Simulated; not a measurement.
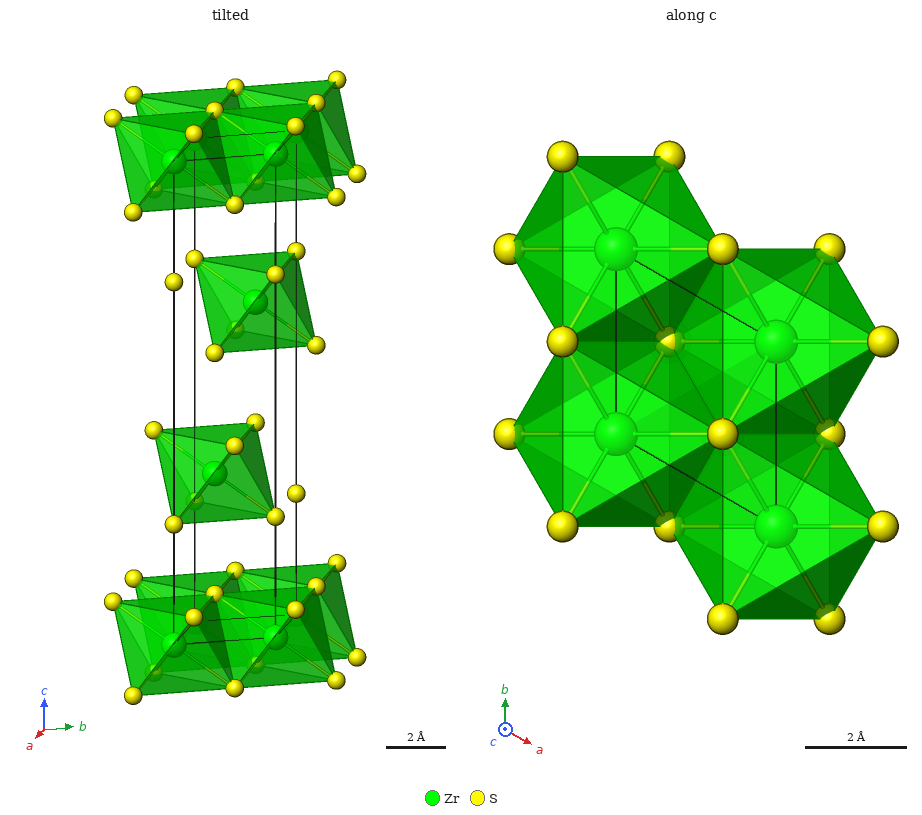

Polyhedral representation of a periodic structure, projected slightly off an axis and along the c axis. Atoms at the boundary of the conventional unit cell (the box) are drawn once for each face, edge or corner they touch. Some neighbours outside the box are added.

ZrS2, space group R-3m (No. 166), a = 3.68 Å, b = 3.68 Å, c = 16.99 Å, α = 90.00°, β = 90.00°, γ = 120.00°.

The calculation used DFT, PBE, plane waves, PAW, with a basis cut at 420 eV, k-points about 0.25 Å⁻¹ apart, Fermi-Dirac smearing of 0.02 eV, no spin polarisation.

Is it conducting or gapped at this level?

A semiconductor at this level, with a gap of 0.43 eV, indirect; the smallest direct gap is 1.25 eV.

What pressure does the calculation give for this cell?

The computed pressure is 2.8 GPa (compressed: it would expand). The stress isn't hydrostatic: its largest component is 4.5 GPa.

The initial geometry was a structure type filled with these elements by a generator (whether the compound takes this form wasn't checked). The cell was then strained or its atoms displaced on purpose. It went into a calculation with the program.

The PBE single point behind this (3 atoms in its input) needed 0.93 s of wall time on 4 threads (processor not recorded). The command was `dft run input.yaml --threads 4 --pin off --max-ram 3686MiB --backend cpu --events-out ev --progress --plain --runs-dir out`. The program was a development build.
